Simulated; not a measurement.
# Cd3F2: one candidate structure

Aim: relax Cd3F2 from this start, anti-corundum type (R-3c, No. 167), and see where it ends.

Method: DFT PBE, scalar-relativistic, plane waves, PAW.

1 further run of the same task is left out (set aside as unsound or not needed).

## (1) Starting point

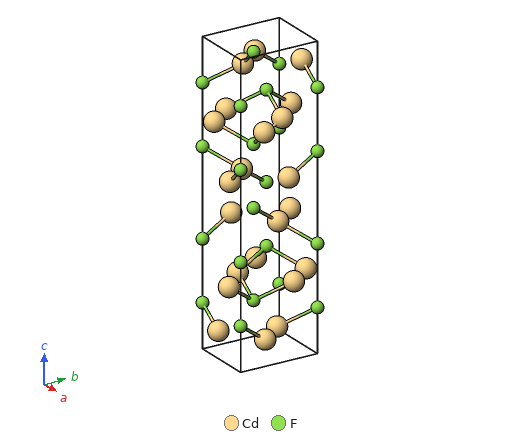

Start, viewed slightly off an axis; cadmium orange, fluorine green. The cell drawn here is the conventional one.

As a file:

```cif
data_structure
_symmetry_space_group_name_H-M 'R-3c:H'
_symmetry_Int_Tables_number 167
_cell_length_a 6.2122
_cell_length_b 6.2122
_cell_length_c 16.9607
_cell_angle_alpha 90.000
_cell_angle_beta 90.000
_cell_angle_gamma 120.000
_cell_volume 566.85
loop_
_atom_site_label
_atom_site_type_symbol
_atom_site_symmetry_multiplicity
_atom_site_Wyckoff_symbol
_atom_site_fract_x
_atom_site_fract_y
_atom_site_fract_z
_atom_site_occupancy
Cd1 Cd 18 e 0.97292 0.33333 0.08333 1
F1 F 12 c 0.66667 0.33333 0.18551 1
```

## (2) A first look at the start

The input, input.yaml:

```yaml
crystal:
  lattice:
    - [3.1060981009, 1.7933065746, 5.6535649882]
    - [-3.1060981009, 1.7933065746, 5.6535649882]
    - [0.0, -3.5866131494, 5.6535649882]
  atoms:
    - { symbol: Cd, position: [0.05625, 0.44375, 0.75] }
    - { symbol: Cd, position: [0.75, 0.05625, 0.44375] }
    - { symbol: Cd, position: [0.44375, 0.75, 0.05625] }
    - { symbol: Cd, position: [0.94375, 0.55625, 0.25] }
    - { symbol: Cd, position: [0.25, 0.94375, 0.55625] }
    - { symbol: Cd, position: [0.55625, 0.25, 0.94375] }
    - { symbol: F, position: [0.85218, 0.85218, 0.85218] }
    - { symbol: F, position: [0.64782, 0.64782, 0.64782] }
    - { symbol: F, position: [0.14782, 0.14782, 0.14782] }
    - { symbol: F, position: [0.35218, 0.35218, 0.35218] }
basis:
  ecutwfc: 420
kpoints:
  mp_grid: { grid: [6, 6, 6] }
hamiltonian:
  xc: pbe
scf:
  occupations: { method: gaussian, width: 0.1 }
  lower_state_search: "off"
output:
  forces: true
  stress: true
  eigenvalues: true
```

On the command line:

```
> dft run input.yaml --threads 1 --pin off --max-ram 2560MiB --backend cpu --events-out ev --progress --plain --runs-dir out
```

Standard output, shortened:

```text
Warning: RAYON_NUM_THREADS=1 ignored (pool sized by the plan → 1); use --threads N
[...]
Pseudopotentials: kind: paw
Pseudopotential: Cd, paw, valence charge 20, recommended cutoff 420 eV (normal), Cd.paw
Pseudopotential: F, paw, valence charge 7, recommended cutoff 420 eV (normal), F.paw
Functional definition: PBE
[...]
Crystal: 10 atoms, lattice volume = 188.948 Å³
Basis set: ecut = 420 eV, 3709 PW (Γ), exchange–correlation on 90×90×90 points (8 copies of the dense FFT grid, shifted against one another)
Bands: 89, of which v1, the nominal top of the filled ones, is band 74 counted from 1 (73 counted from 0)
Symmetry: 12 space group operations
Space group: R-3c (ITA 167), of the structure as read, at distance tolerance 5.7e-5 Å
[...]
Entropy (-TS):   -0.023540 eV (-2.354 meV/atom)
Fermi energy:    10.799339 eV
[...]
--- Forces (eV/Å), atoms counted from 1 ---
  atom   1  Cd     0.28940595    -0.00000000     0.00000000
  atom   2  Cd    -0.14470298     0.25063291     0.00000000
  atom   3  Cd    -0.14470298    -0.25063291    -0.00000000
  atom   4  Cd    -0.28940595     0.00000000    -0.00000000
  atom   5  Cd     0.14470298    -0.25063291    -0.00000000
  atom   6  Cd     0.14470298     0.25063291     0.00000000
  atom   7  F      0.00000000    -0.00000000     0.03226033
  atom   8  F      0.00000000     0.00000000    -0.03226033
[...]
--- Stress (GPa, compression-positive) ---
        4.206649      -0.000000      -0.000000
       -0.000000       4.206649       0.000000
       -0.000000       0.000000       3.088882
  P = ⅓ Tr σ = 3.8341 GPa (38.341 kbar)
--- Band table (eV; the first three rows and the last of 32) ---
[...]
```

It took 50 s on 1 thread of Arm Neoverse N1, shared host; peak memory 0.65 GiB.

Read-out: pressure 3.8 GPa, largest force 0.29 eV/Å, gap on this mesh none (metal).

(Part 1 of 3 ends here.)
